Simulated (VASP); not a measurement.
# Initial- and final-state core-level shifts of BiMo16, part 2 of 3

Which atoms of BiMo16 bind their core electrons more tightly, and does the hole change the order?

VASP 6.6.1, plane waves and PAW; the level of theory is named at each step.

Still holding for the runs below: This run has no spin polarisation. Its electron count is odd, so without a moment it is a metal by construction.

So far: Starting point; Relaxation.

## (2) Relaxation (continued)

Level of this step: PBE; plane waves and PAW (Bi_d, Mo_sv) (VASP).

Step by step:

```
step  energy less that of the first step (eV)  largest force (eV/Å)
   1                                   0.0000               13.0255
   2                                  -1.2257                6.4349
   3                                  -3.1051                1.3734
   4                                  -3.2736                0.8247
   5                                  -3.3061                0.8320
   6                                  -3.3274                0.8133
   7                                  -3.3303                0.8050
   8                                  -3.3340                0.7964
   9                                  -3.3347                0.7937
  10                                  -3.3347                0.7931
  11                                  -3.3365                0.7695
  12                                  -3.3387                0.7085
  13                                  -3.3389                0.7069
```

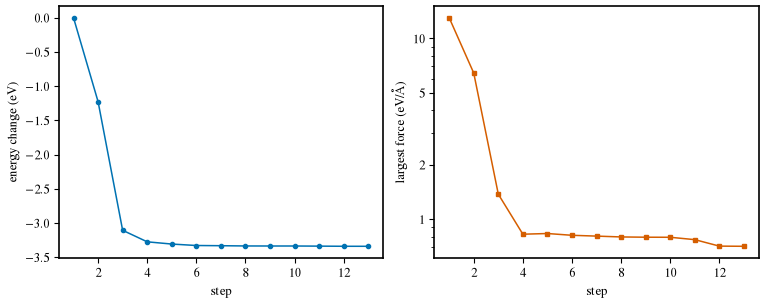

Energy and largest force along the relaxation.

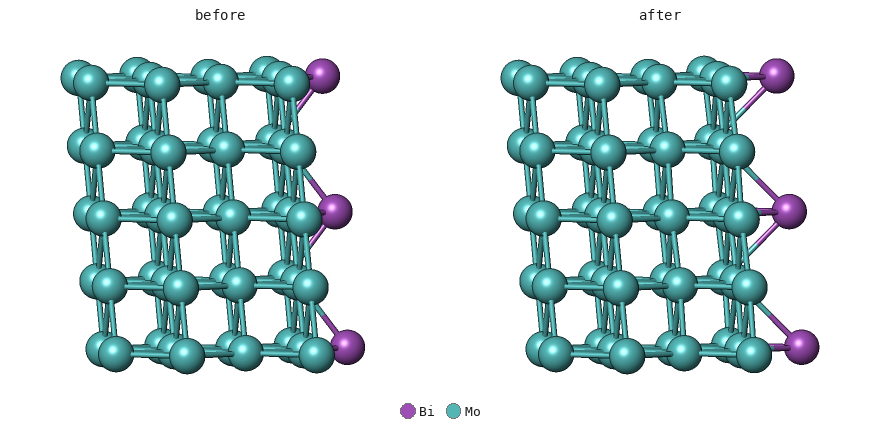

The structure before and after the relaxation, drawn at the same scale.

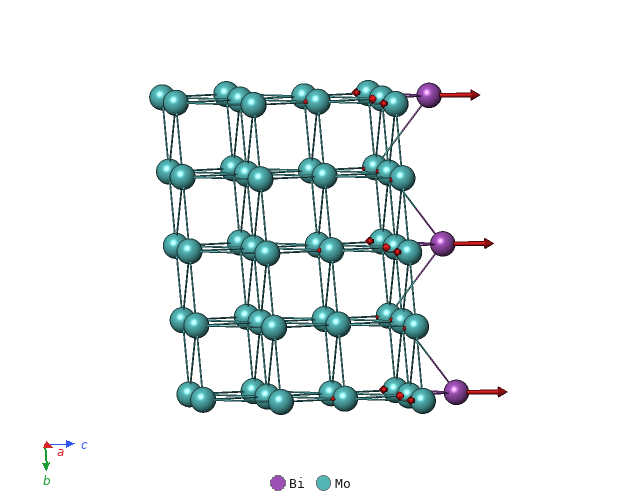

Displacements in the relaxation, exaggerated; the longest in the cell stands for 0.49 Å. 1×2×1 cells are drawn. Some periodic images of atoms are drawn too.

The atoms that moved most (Å):

```
atom      dx      dy      dz  length
 Bi1  -0.005   0.000   0.492   0.492
 Mo3   0.075   0.000  -0.084   0.113
 Mo2  -0.073   0.000  -0.084   0.111
 Mo8   0.001   0.000  -0.051   0.051
 Mo4   0.000   0.005  -0.035   0.036
 Mo5   0.000  -0.005  -0.035   0.036
 Mo6   0.000   0.000   0.017   0.017
 Mo7   0.000   0.000   0.017   0.017
```

The relaxed structure:

```cif
data_structure
_symmetry_space_group_name_H-M 'P 1'
_symmetry_Int_Tables_number 1
_cell_length_a 6.3200
_cell_length_b 5.4733
_cell_length_c 23.4034
_cell_angle_alpha 90.000
_cell_angle_beta 90.000
_cell_angle_gamma 54.736
_cell_volume 660.99
loop_
_atom_site_label
_atom_site_type_symbol
_atom_site_fract_x
_atom_site_fract_y
_atom_site_fract_z
_atom_site_occupancy
Bi1 Bi 0.25023 0.00000 0.70057 1
Mo2 Mo 0.98844 0.00000 0.60330 1
Mo3 Mo 0.51182 0.00000 0.60329 1
Mo4 Mo 0.99954 0.50107 0.60539 1
Mo5 Mo 0.50061 0.49893 0.60539 1
Mo6 Mo 0.75005 0.49996 0.51215 1
Mo7 Mo 0.25001 0.50004 0.51215 1
Mo8 Mo 0.75008 0.00000 0.50925 1
Mo9 Mo 0.24999 0.00000 0.51113 1
Mo10 Mo 0.00000 0.00000 0.41594 1
Mo11 Mo 0.50000 0.00000 0.41594 1
Mo12 Mo 0.00000 0.50000 0.41594 1
Mo13 Mo 0.50000 0.50000 0.41594 1
Mo14 Mo 0.75000 0.50000 0.32047 1
Mo15 Mo 0.25000 0.50000 0.32047 1
Mo16 Mo 0.75000 0.00000 0.32047 1
Mo17 Mo 0.25000 0.00000 0.32047 1
```

Numbers from this step:

```
free energy (TOTEN)     : -170.3981 eV
energy at zero smearing : -170.3579 eV
Fermi energy            : 2.555 eV
```

The forces on the free atoms are under 0.05 eV/Å, while the fixed ones keep up to 0.71 eV/Å.

## (3) Initial state

The cell without a hole gives, with ICORELEVEL = 1, the Kohn-Sham core levels of the initial state.

INCAR

```
SYSTEM = BiMo16
PREC = Normal
ENCUT = 330
EDIFF = 1E-05
NELM = 120
ISMEAR = 0
SIGMA = 0.1
LREAL = Auto
ALGO = Fast
GGA = PE
NBANDS = 148
LASPH = .TRUE.
LORBIT = 11
LWAVE = .FALSE.
LCHARG = .FALSE.
KPAR = 2
NCORE = 4
ICORELEVEL = 1
ISIF = 0
LVHAR = .TRUE.
```

POSCAR

```
BiMo16
1.0
    6.3200000000      0.0000000000      0.0000000000
    3.1600000000      4.4689148571      0.0000000000
    0.0000000000      0.0000000000     23.4033722856
Bi Mo
1 16
Direct
    0.2502288765      0.0000000000      0.7005726583
    0.9884387005      0.0000000000      0.6032967666
    0.5118160206      0.0000000000      0.6032877459
    0.9995398447      0.5010666863      0.6053850420
    0.5006065310      0.4989333137      0.6053850420
    0.7500532107      0.4999555441      0.5121508794
    0.2500087548      0.5000444559      0.5121508794
    0.7500836115      0.0000000000      0.5092503000
    0.2499919848      0.0000000000      0.5111314902
    0.0000000000      0.0000000000      0.4159425110
    0.5000000000      0.0000000000      0.4159425110
    0.0000000000      0.5000000000      0.4159425110
    0.5000000000      0.5000000000      0.4159425110
    0.7500000000      0.5000000000      0.3204666370
    0.2500000000      0.5000000000      0.3204666370
    0.7500000000      0.0000000000      0.3204666370
    0.2500000000      0.0000000000      0.3204666370
```

KPOINTS

```
Automatic mesh
0
Gamma
5 5 1
0 0 0
```

Potentials, in the order of the species: Bi_d and Mo_sv (PBE family, release 64).

Started as:

```sh
$ mpirun -np 8 vasp_std
```

The log of the run:

```text
[... set-up lines as in an earlier step ...]
 entering main loop
       N       E                     dE             d eps       ncg     rms          rms(c)
DAV:   1     0.226184517558E+04    0.22618E+04   -0.12601E+05  3480   0.110E+03
DAV:   2    -0.676172779536E+02   -0.23295E+04   -0.22518E+04  2916   0.415E+02
DAV:   3    -0.177167792251E+03   -0.10955E+03   -0.10390E+03  3456   0.863E+01
DAV:   4    -0.182596099641E+03   -0.54283E+01   -0.52532E+01  3656   0.158E+01
DAV:   5    -0.182851723494E+03   -0.25562E+00   -0.25243E+00  3592   0.265E+00    0.509E+01
RMM:   6    -0.182672498046E+03    0.17923E+00   -0.45553E+01  3357   0.145E+01    0.226E+01
RMM:   7    -0.304981190016E+03   -0.12231E+03   -0.87791E+01  3719   0.135E+01    0.512E+01
RMM:   8    -0.178657382011E+03    0.12632E+03   -0.46996E+01  3913   0.102E+01    0.176E+01
RMM:   9    -0.171156729999E+03    0.75007E+01   -0.10887E+01  3550   0.626E+00    0.656E+00
RMM:  10    -0.170691799413E+03    0.46493E+00   -0.21552E+00  4121   0.230E+00    0.533E+00
RMM:  11    -0.170723273315E+03   -0.31474E-01   -0.51459E-01  3937   0.111E+00    0.477E+00
RMM:  12    -0.170534718773E+03    0.18855E+00   -0.26739E-01  3368   0.104E+00    0.274E+00
RMM:  13    -0.170480591774E+03    0.54127E-01   -0.36523E-01  3837   0.121E+00    0.130E+00
RMM:  14    -0.170462953224E+03    0.17639E-01   -0.11737E-01  3800   0.685E-01    0.554E-01
RMM:  15    -0.170461465344E+03    0.14879E-02   -0.29364E-02  4176   0.317E-01    0.398E-01
RMM:  16    -0.170460148553E+03    0.13168E-02   -0.10606E-02  3854   0.181E-01    0.266E-01
RMM:  17    -0.170459355603E+03    0.79295E-03   -0.53867E-03  3863   0.126E-01    0.136E-01
RMM:  18    -0.170459470718E+03   -0.11512E-03   -0.29093E-03  3990   0.818E-02    0.936E-02
RMM:  19    -0.170459432719E+03    0.37999E-04   -0.92846E-04  3505   0.505E-02    0.407E-02
RMM:  20    -0.170459559939E+03   -0.12722E-03   -0.68016E-04  3347   0.314E-02    0.279E-02
RMM:  21    -0.170459671702E+03   -0.11176E-03   -0.22563E-04  3150   0.190E-02    0.243E-02
RMM:  22    -0.170459750214E+03   -0.78512E-04   -0.91607E-05  2688   0.129E-02    0.135E-02
RMM:  23    -0.170459835245E+03   -0.85030E-04   -0.48801E-05  2453   0.908E-03    0.104E-02
RMM:  24    -0.170459892803E+03   -0.57558E-04   -0.24940E-05  2300   0.697E-03    0.602E-03
RMM:  25    -0.170459971876E+03   -0.79073E-04   -0.19795E-05  2258   0.746E-03    0.467E-03
RMM:  26    -0.170460011470E+03   -0.39593E-04   -0.10545E-05  2137   0.627E-03    0.376E-03
RMM:  27    -0.170460067250E+03   -0.55781E-04   -0.91476E-06  2142   0.654E-03    0.301E-03
RMM:  28    -0.170460111168E+03   -0.43918E-04   -0.58568E-06  1834   0.572E-03    0.283E-03
RMM:  29    -0.170460131190E+03   -0.20022E-04   -0.45722E-06  1487   0.518E-03    0.232E-03
RMM:  30    -0.170460143364E+03   -0.12174E-04   -0.41049E-06  1333   0.479E-03    0.210E-03
RMM:  31    -0.170460147824E+03   -0.44598E-05   -0.37464E-06  1296   0.456E-03
   1 F= -.17046015E+03 E0= -.17042137E+03  d E =-.775543E-01
```

Elapsed: 74 s, on 8 MPI ranks of AMD EPYC 7R43, shared host; peak memory 1.4 GiB; 9.7 min of CPU time.

From OUTCAR (step 3):

```text
The static configuration has the point symmetry C_1h.

 Found      9 irreducible k-points:

   k-points           NKPTS =      9   k-points in BZ     NKDIM =      9   number of bands    NBANDS=    148

   NELECT =     239.0000    total number of electrons

 the core state eigenenergies are
   1-  1s -90632.1487  2s -16274.8916  2p -13915.2551  3s  -3922.8555  3p  -3249.0846
       3d  -2574.0078  4s   -894.6015  4p   -673.9347  4d   -422.1739  4f   -144.9536
       5s   -150.0735  5p    -88.1698
   2-  1s -19813.3987  2s  -2793.5339  2p  -2496.5392  3s   -470.7397  3p   -373.4468
       3d   -215.2669
   3-  1s -19813.3981  2s  -2793.5335  2p  -2496.5387  3s   -470.7393  3p   -373.4464
       3d   -215.2664
   4-  1s -19813.5076  2s  -2793.6108  2p  -2496.6195  3s   -470.7971  3p   -373.5041
       3d   -215.3239
   5-  1s -19813.5076  2s  -2793.6108  2p  -2496.6195  3s   -470.7971  3p   -373.5041
       3d   -215.3239
   6-  1s -19813.5225  2s  -2793.6970  2p  -2496.6986  3s   -470.9070  3p   -373.6141
       3d   -215.4361
   7-  1s -19813.5225  2s  -2793.6970  2p  -2496.6986  3s   -470.9070  3p   -373.6141
       3d   -215.4361
   8-  1s -19813.5058  2s  -2793.6855  2p  -2496.6864  3s   -470.9043  3p   -373.6116
       3d   -215.4331
   9-  1s -19813.5831  2s  -2793.7583  2p  -2496.7599  3s   -470.9660  3p   -373.6732
       3d   -215.4953
  10-  1s -19813.6026  2s  -2793.7732  2p  -2496.7754  3s   -470.9771  3p   -373.6842
       3d   -215.5065
  11-  1s -19813.6028  2s  -2793.7733  2p  -2496.7755  3s   -470.9772  3p   -373.6843
       3d   -215.5066
  12-  1s -19813.6254  2s  -2793.7950  2p  -2496.7974  3s   -470.9948  3p   -373.7020
       3d   -215.5245
  13-  1s -19813.6254  2s  -2793.7950  2p  -2496.7974  3s   -470.9948  3p   -373.7020
       3d   -215.5245
  14-  1s -19813.5480  2s  -2793.6391  2p  -2496.6493  3s   -470.8139  3p   -373.5209
       3d   -215.3409
  15-  1s -19813.5480  2s  -2793.6391  2p  -2496.6493  3s   -470.8139  3p   -373.5209
       3d   -215.3409
  16-  1s -19813.5611  2s  -2793.6531  2p  -2496.6633  3s   -470.8280  3p   -373.5350
       3d   -215.3551
  17-  1s -19813.5761  2s  -2793.6682  2p  -2496.6784  3s   -470.8428  3p   -373.5498
       3d   -215.3699

 E-fermi :   2.5508

 k-point     1 :       0.0000    0.0000    0.0000
  band No.  band energies     occupation
    ...
    110       1.5754      2.00000
    111       1.6268      2.00000
    112       2.2608      1.99996
    113       2.3655      1.99123
    114       2.3845      1.98133
    115       2.9431      0.00000
    116       2.9791      0.00000
    117       3.0086      0.00000
    118       3.3080      0.00000
    119       3.3350      0.00000
    ...

 k-point     2 :       0.2000    0.0000    0.0000
  band No.  band energies     occupation
    ...
    112       1.8860      2.00000
    113       1.9534      2.00000
    114       2.0068      2.00000
    115       2.4341      1.90109
    116       2.5883      0.59630
    117       2.7390      0.00779
    118       2.8967      0.00000
    119       2.9599      0.00000
    120       3.0360      0.00000
    121       3.2688      0.00000
    ...

 POSITION                                       TOTAL-FORCE (eV/Angst)
 -----------------------------------------------------------------------------------
      1.58145      0.00000     16.39576        -0.001945      0.000000      0.005939
      6.24693      0.00000     14.11918         0.009546      0.000000     -0.057918
      3.23468      0.00000     14.11897        -0.012447      0.000000     -0.060189
      7.90046      2.23922     14.16805         0.000686      0.017206      0.164321
      4.74046      2.22969     14.16805         0.000686     -0.017206      0.164321
      6.32020      2.23426     11.98606         0.000677      0.004077      0.033475
      3.16020      2.23466     11.98606         0.000677     -0.004077      0.033475
      4.74053      0.00000     11.91817        -0.005755      0.000000      0.034103
      1.57995      0.00000     11.96220         0.005935      0.000000      0.105945
      0.00000      0.00000      9.73446         0.014455      0.000000     -0.489873
      3.16000      0.00000      9.73446        -0.013416      0.000000     -0.488129
      1.58000      2.23446      9.73446         0.000511     -0.044752     -0.759834
      4.74000      2.23446      9.73446         0.000511      0.044752     -0.759834
      6.32000      2.23446      7.50000         0.000022     -0.000066      0.689258
      3.16000      2.23446      7.50000         0.000022      0.000066      0.689258
      4.74000      0.00000      7.50000        -0.000244      0.000000      0.394747
      1.58000      0.00000      7.50000         0.000081      0.000000      0.300936
 -----------------------------------------------------------------------------------
    total drift:                               -0.000124      0.000004     -0.000451

  FREE ENERGIE OF THE ION-ELECTRON SYSTEM (eV)
  ---------------------------------------------------
  free  energy   TOTEN  =      -170.4601478238 eV

  energy  without entropy=     -170.3825934932  energy(sigma->0) =     -170.42137066

 total charge
# of ion       s       p       d       tot
------------------------------------------
    1        1.500   1.458   9.906  12.864
    2        2.375   6.168   3.902  12.445
    3        2.375   6.169   3.902  12.445
    4        2.363   6.140   3.888  12.390
    5        2.363   6.140   3.888  12.390
    6        2.379   6.204   3.911  12.493
    7        2.379   6.204   3.911  12.493
    8        2.388   6.208   3.928  12.525
    9        2.378   6.204   3.900  12.481
   10        2.379   6.199   3.901  12.479
   11        2.379   6.199   3.901  12.479
   12        2.377   6.197   3.890  12.464
   13        2.377   6.197   3.890  12.464
   14        2.369   6.125   3.866  12.360
   15        2.369   6.125   3.866  12.360
   16        2.368   6.126   3.863  12.358
   17        2.370   6.126   3.862  12.358
--------------------------------------------------
tot         39.486 100.190  72.174 211.849

[... 5 parts as in an earlier step ...]

[... 6 further parts left out ...]
```

These are scalar-relativistic Kohn-Sham levels of the ground state, with no core hole, so they are not binding energies.

This step gave:

| Item | Value |
| --- | --- |
| free energy (TOTEN) | -170.4601 eV |
| energy at zero smearing | -170.4214 eV |
| Fermi energy | 2.551 eV |

The two shallowest core shells; atoms whose shallowest level rounds to another's at 0.01 eV are left out. Core levels, by row:

```csv
atom,shell,level below the Fermi level (eV)
Bi1,4f,147.5
Bi1,5p,90.72
Mo2,3p,376
Mo2,3d,217.8
Mo4,3p,376.1
Mo4,3d,217.9
Mo6,3p,376.2
Mo6,3d,218
Mo8,3p,376.2
Mo8,3d,218
Mo9,3p,376.2
Mo9,3d,218
Mo10,3p,376.2
Mo10,3d,218.1
Mo12,3p,376.3
Mo12,3d,218.1
Mo14,3p,376.1
Mo14,3d,217.9
Mo16,3p,376.1
Mo16,3d,217.9
Mo17,3p,376.1
Mo17,3d,217.9
```

[end of part 2 of 3]

[Lines on the potential files, build, host, timing and source positions are cut from VASP's logs without a mark.]

[Logs are printed without paths, hosts, clocks, repeated set-up lines and the standing remarks that a program may print on its own settings, such as how far it seeks lower states.]

[Hosts, paths, dates, database ids (printed as entryN), source tags and the programs' standing remarks are cut or masked in the printed files.]
